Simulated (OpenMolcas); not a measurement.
# A OpenMolcas job on AlNH2Cl (SMILES [NH2][Al][Cl])

Wanted: the excited states of AlNH2Cl.

The results are computed with OpenMolcas 26.06.

**1. Starting point**

The species is AlNH2Cl (5 atoms), meant as a doublet with charge 0. As SMILES, `[NH2][Al][Cl]`. The shape is that of a PBE0-D4/def2-TZVP optimisation. This is one conformer, not always the lowest.

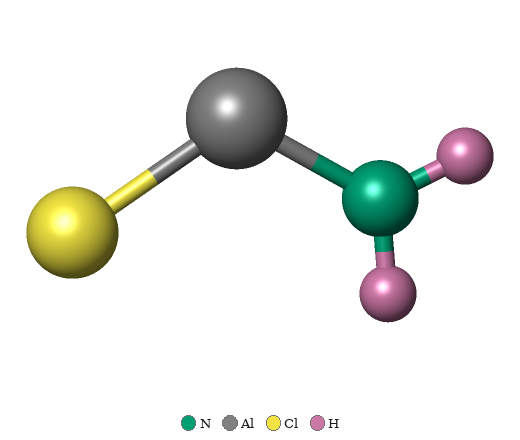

The structure, seen from a chosen angle (nitrogen teal, aluminium grey, chlorine yellow, hydrogen pink).

**2. The job**

step6.input

```
&GATEWAY
 Coord
 5
 angstrom
 N       -0.549400       0.461700      -0.232000
 Al       0.402600      -0.291600       1.049100
 Cl       1.907000      -1.649700       0.440800
 H       -1.293600       1.123300      -0.083500
 H       -0.416600       0.282700      -1.215900
 Basis=ANO-R2
 Group=NoSym
 RICD

&SEWARD

&RASSCF
 FileOrb=$CurrDir/step2.RasOrb
 Spin=2
 Nactel=6 0 0
 Inactive=16
 Ras2=7
 CIRoot=3 3 1
 OrbListing=Nothing
 OrbAppear=Compact

&CASPT2
 Multistate=all
```

Run with:

```sh
export MOLCAS_MEM=1860
pymolcas step6.input > step6.log
```

Log:

```text
--- Start Module: gateway ---

                                              &GATEWAY

                       available to each process: 1.9 GB of memory, 1 thread

++    Symmetry information:
      ---------------------

                    Character Table for C1

                             E
                    a        1  x, y, xy, Rz, z, xz, Ry, yz, Rx, I
--

++    Basis set information:
      ----------------------

      Basis set label: N.ANO-R...4S4P2D1F.

      Electronic valence basis set:
      ------------------
      Associated Effective Charge   7.000000 au
      Associated Actual Charge      7.000000 au
      Nuclear Model: Finite nucleus - Gaussian distribution
        Gaussian exponent, Xi/bohr**(-2):  6.28656E+08

      Shell  nPrim  nBasis  Cartesian Spherical Contaminant
         s      13       4        X
         p       8       4        X
         d       4       2                 X
         f       3       1                 X

      Basis set label: AL.ANO-R...5S5P3D1F.

      Electronic valence basis set:
      ------------------
      Associated Effective Charge  13.000000 au
      Associated Actual Charge     13.000000 au
      Nuclear Model: Finite nucleus - Gaussian distribution
        Gaussian exponent, Xi/bohr**(-2):  4.43360E+08

[... 99 lines left out ...]
                  Atomic mean-field integrals
                  RI decomposed two-electron repulsion integrals stored Cholesky style
                   - acCD auxiliary basis
                   - CD Threshold:   1.00E-04

                   Integrals are discarded if absolute value <: 1.00E-14
                   Integral cutoff threshold is set to       <: 1.00E-16

            Nuclear Potential Energy            119.52416931 au

      Basis set specifications :
      Symmetry species         a
      Basis functions          142

--- Stop Module: seward /rc=_RC_ALL_IS_WELL_ ---
--- Module seward spent 5 seconds ---

--- Start Module: rasscf ---

                                              &RASSCF

                       available to each process: 1.9 GB of memory, 1 thread

 ******************** ERROR *********************
 ###############################################################################
 ###    ERROR: No such wave function.                                        ###
 ###############################################################################
 The following combined specifications are wrong.
 Nr of active electrons NACTEL=   6
 Nr of active orbitals     NAC=   7
 Spin degeneracy         ISPIN=   2
 There can be no such wave function.
 ************************************************
--- Stop Module: rasscf /rc=_RC_INPUT_ERROR_ ---

.####################.
.# User input error #.
.####################.

    Timing: Wall=7.52 User=6.91 System=0.56
```

Run time: 7.8 s. Hardware: 1 thread of Arm Neoverse V2, shared host; peak memory 0.15 GiB.

**3. Diagnosis**

The program broke off before the end.

The log says `ERROR: No such wave function.`. Cause: wrong electron count.
